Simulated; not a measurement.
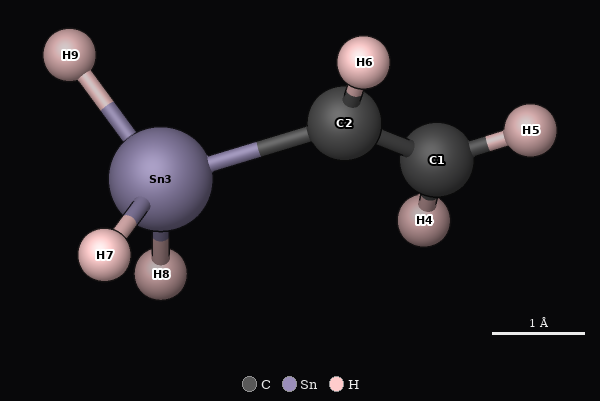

Fig. 1: The structure (ball-and-stick view, seen at a tilt; atoms are numbered from 1 in the order of the input). Sticks mark near contacts. Bond lengths as drawn: C–C 1.33 Å, C–H 1.09 Å, C–Sn 2.12 Å and H–Sn 1.71 Å.

**What a change does: single-point calculation on C₂H₆Sn**

System: C₂H₆Sn, SMILES C=[CH][SnH3].
Method of run A: RKS wB97M-V/def2-SVP.

The geometry comes from this level: PBE0-D4/def2-TZVP. Text and figures count atoms from 1; the logs count them from 0 in places.

### Input, run A
```yaml
crystal:
  periodic: [false, false, false]
  atoms:
    - {symbol: C, position_ang: [-0.820649, 0.882866, -1.130094]}
    - {symbol: C, position_ang: [0.134455, 0.815762, -0.210600]}
    - {symbol: Sn, position_ang: [0.550810, -0.958283, 0.881409]}
    - {symbol: H, position_ang: [-1.448190, 0.031415, -1.379661]}
    - {symbol: H, position_ang: [-1.023132, 1.798151, -1.681829]}
    - {symbol: H, position_ang: [0.728250, 1.704242, -0.007399]}
    - {symbol: H, position_ang: [2.163020, -1.459547, 0.619731]}
    - {symbol: H, position_ang: [-0.528822, -2.163428, 0.335577]}
    - {symbol: H, position_ang: [0.332758, -0.697479, 2.555768]}
basis:
  gaussian: {orbitals: def2-SVP}
hamiltonian: {xc: {name: wB97M-V}}
output: {orbitals: {seedname: orbitals}}
```

Hardware: 2 CPU threads, shared host.

### Output (run A)
```
Functional definition: wB97M-V
  parameter omega = 0.3/bohr
  parameter cx = 0.15
  parameter cx01 = 1.007
  parameter cx10 = 0.259
  parameter css00 = 0.443
  parameter css04 = -1.437
  parameter css10 = -4.535
  parameter css20 = -3.390
  parameter css43 = 4.278
  parameter cos00 = 1.000
  parameter cos10 = 1.358
  parameter cos20 = 2.924
  parameter cos21 = -8.812
  parameter cos60 = -1.390
  parameter cos61 = 9.142
  parameter b = 6.0
  parameter c = 0.01
  gx(w, u) = 1 - cx + cx01*u + cx10*w
  gss(w, u) = css00 + css04*u^4 + css10*w + css20*w^2 + css43*w^4*u^3
  gos(w, u) = cos00 + cos10*w + (cos20 + cos21*u)*w^2 + (cos60 + cos61*u)*w^6
  exchange = spin_sum(e_x_unif_sr(omega)*gx(b97_w, b97_u_x)) + cx*exact_x_sr(omega) + exact_x_lr(omega)
  correlation = spin_sum(e_c_pw_mod_same_spin*gss(b97_w, b97_u_same))
      + integral(e_c_pw_mod_opposite_spin*gos(b97_w_opposite, b97_u_opposite)) + vv10(b, c)
1004 factors; their error is unknown
263 factors; integrals over basis functions are off by at most 8.9e-6 eV
mean field evaluation 1: about -7994.6193 eV, gradient 2.9e1 eV
mean field evaluation 2: about -7995.7276 eV, gradient 2.2e1 eV
mean field evaluation 4: about -7996.9529 eV, gradient 1.2e0 eV
mean field evaluation 8: about -7996.9879 eV, gradient 1.9e-2 eV
mean field -7996.98789625 eV, -293.8838846339 hartree, gradient 2.1e-5 eV, S^2 0.000000; 0 other end points of the search recorded, 0 dependent functions left out
reference -7996.98794316 eV, -293.8838863582 hartree; 20, 20 occupied and 64, 64 virtual orbitals, 1004 factors
Total energy: -7996.98794316 eV, -293.8838863582 hartree
```

The input of run B differs as follows (lines with − go, lines with + come):
```diff
-  gaussian: {orbitals: def2-SVP}
+  gaussian: {orbitals: "def2-QZVPP.json"}
```

Predict how the results change.

The total energy of run B is 70.0 kcal/mol lower, which measures the change of settings and not a stability. The HOMO goes from −10.08 to −10.16 eV. The LUMO goes from 2.04 to 1.33 eV. The basis functions go from 84 to 376.

### Output (run B)
```
Functional definition: wB97M-V
  parameter omega = 0.3/bohr
  parameter cx = 0.15
  parameter cx01 = 1.007
  parameter cx10 = 0.259
  parameter css00 = 0.443
  parameter css04 = -1.437
  parameter css10 = -4.535
  parameter css20 = -3.390
  parameter css43 = 4.278
  parameter cos00 = 1.000
  parameter cos10 = 1.358
  parameter cos20 = 2.924
  parameter cos21 = -8.812
  parameter cos60 = -1.390
  parameter cos61 = 9.142
  parameter b = 6.0
  parameter c = 0.01
  gx(w, u) = 1 - cx + cx01*u + cx10*w
  gss(w, u) = css00 + css04*u^4 + css10*w + css20*w^2 + css43*w^4*u^3
  gos(w, u) = cos00 + cos10*w + (cos20 + cos21*u)*w^2 + (cos60 + cos61*u)*w^6
  exchange = spin_sum(e_x_unif_sr(omega)*gx(b97_w, b97_u_x)) + cx*exact_x_sr(omega) + exact_x_lr(omega)
  correlation = spin_sum(e_c_pw_mod_same_spin*gss(b97_w, b97_u_same))
      + integral(e_c_pw_mod_opposite_spin*gos(b97_w_opposite, b97_u_opposite)) + vv10(b, c)
1170 factors; their error is unknown
321 factors; integrals over basis functions are off by at most 1.1e-5 eV
mean field evaluation 1: about -7996.0541 eV, gradient 4.1e1 eV
mean field evaluation 2: about -7997.4178 eV, gradient 3.3e1 eV
mean field evaluation 4: about -7999.9768 eV, gradient 1.8e0 eV
mean field evaluation 8: about -7999.9862 eV, gradient 1.0e-1 eV
mean field evaluation 16: about -8000.0221 eV, gradient 8.0e-5 eV
mean field -8000.02207680 eV, -293.9953887126 hartree, gradient 2.8e-5 eV, S^2 0.000000; 0 other end points of the search recorded, 0 dependent functions left out
reference -8000.02214650 eV, -293.9953912740 hartree; 20, 20 occupied and 356, 356 virtual orbitals, 1170 factors
Total energy: -8000.02214650 eV, -293.9953912740 hartree
```

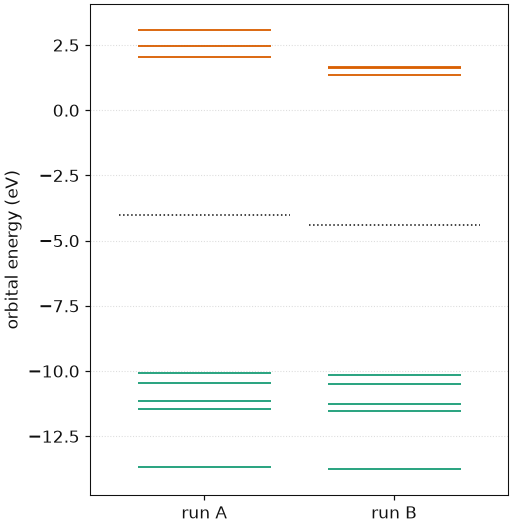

Fig. 2: The five highest filled and three lowest empty orbital energies of the two runs; the dotted lines part filled from empty levels. The HOMO–LUMO gap is 12.11 eV in run A and 11.49 eV in run B.

### The two runs side by side

| quantity | run A | run B |
| --- | --- | --- |
| outcome | converged | converged |
| total energy (hartree) | −293.883886 | −293.995391 |
| HOMO (eV) | −10.08 | −10.16 |
| LUMO (eV) | 2.04 | 1.33 |
| basis functions | 84 | 376 |
| wall time (shared host) | 1.9 s | 9 s |
